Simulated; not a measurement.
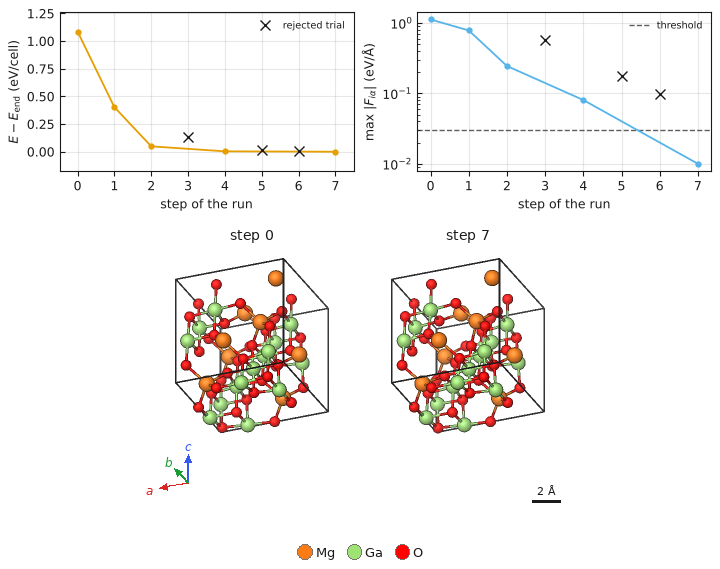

First and last geometry of a relaxation of a defect cell of composition Mg8Ga15O32 (cell charge +1), with the history of the run. A ball-and-stick model of the cell of the calculation (origin shifted), seen from a free direction.

All numbers below come from DFT, PBEsol, PAW, plane waves. (plane-wave cutoff 420 eV; k-point mesh 1 × 1 × 1; mesh shifted by (0.25, 0.25, 0.25); collinear spin; atoms relaxed in a fixed cell; force threshold 0.03 eV/Å; at most 80 steps)

> Read the history and describe the run.

It converged. Over 4 accepted moves (7 points after the start) the energy falls by 1.087 eV per cell of the calculation. The largest force component goes from 1.1 to 0.01 eV/Å. The line search rejected the trial steps at points 3, 5, 6 of the run. The atom that moves furthest is an O atom (0.25 Å along [−3 0 −1]). Largest moves by element: O 0.25 Å, Mg 0.07 Å, Ga 0.06 Å. The cell doesn't change. Among the contacts that change: Ga–O 2.028 → 1.932 Å, Ga–O 2.037 → 1.945 Å, Ga–O 2.091 → 2.001 Å, Ga–O 1.910 → 1.997 Å. Bond angles that change, for instance: O–Ga–O 84.1° → 97.6°, O–Ga–O 82.7° → 95.6°, O–Ga–O 84.0° → 95.6°. The program noted that the starting moments weren't kept. The run may lie on a higher electronic state than the lowest, so the end point isn't shown to be the ground-state structure. Cost: 10 s on 1 × NVIDIA GB200 with 8 threads of Arm Neoverse-V2, peak memory 2.1 GiB.

Limits of the set-up: the periodic images lie only 8.4 Å apart, so the values are limited by the cell's size; the cell is charged, on a uniform background, and energies carry no finite-size correction.
